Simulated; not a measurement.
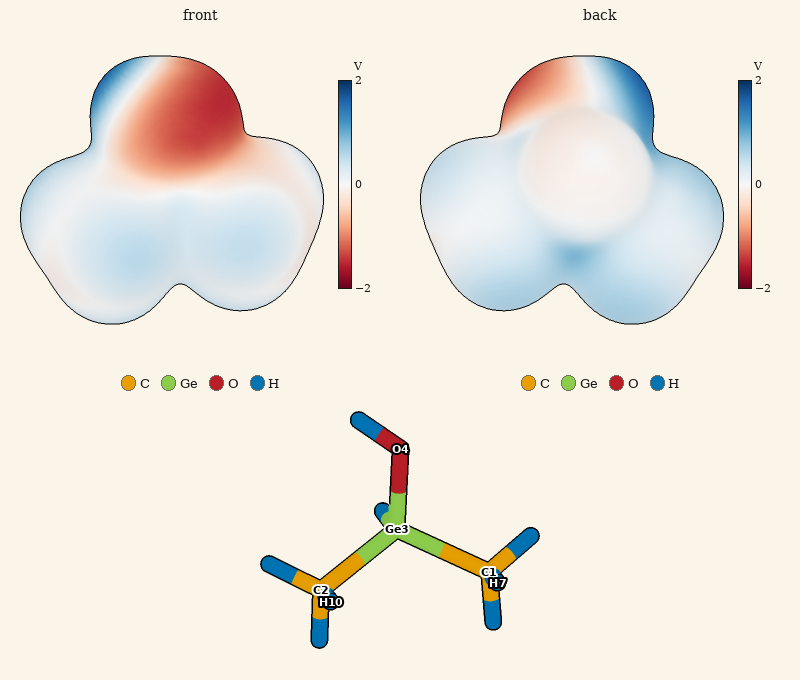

The picture shows: C$_{2}$H$_{8}$GeO (SMILES [CH3][GeH]([CH3])[OH]). The electrostatic potential painted on the density surface at 0.001 e/bohr³, seen from the front and from behind; the colour scale runs from red (negative) to blue (positive). The bare structure is drawn below in the same view.

Geometry: B3LYP-D3(BJ)/def2-SVP.

Method: isolated molecule in a Gaussian basis; Kohn-Sham density functional theory, functional PBE0.

```xyz
12

C    -1.6054    0.5593   -0.4172
C     1.5979    0.4495   -0.8653
Ge    0.0687   -0.2832    0.1234
O     0.2161    0.1228    1.8712
H    -1.8127    0.3627   -1.4802
H    -2.4408    0.1728    0.1847
H    -1.5367    1.6471   -0.2654
H     0.0166   -1.8273   -0.0353
H     1.4962    0.2299   -1.9399
H     1.6399    1.5412   -0.7317
H     2.5466    0.0161   -0.5133
H     0.9797   -0.2937    2.2905
```

Where is the surface potential most negative and most positive?

The most negative region (about −1.5 V, or −35 kcal/mol for a unit charge) lies over O4, the most positive (about +1.6 V, or +37 kcal/mol for a unit charge) over H12. O4 is a likely acceptor of a hydrogen bond.

The run behind this (12 atoms in its input) took 15 s on 2 threads of AMD EPYC 7R43 (Zen 3). The command was `dft run input.yaml --threads 2 --pin off --max-ram 4350MiB --events-out events.jsonl --progress --plain --runs-dir runs`. The host was shared, and the program was a development build.
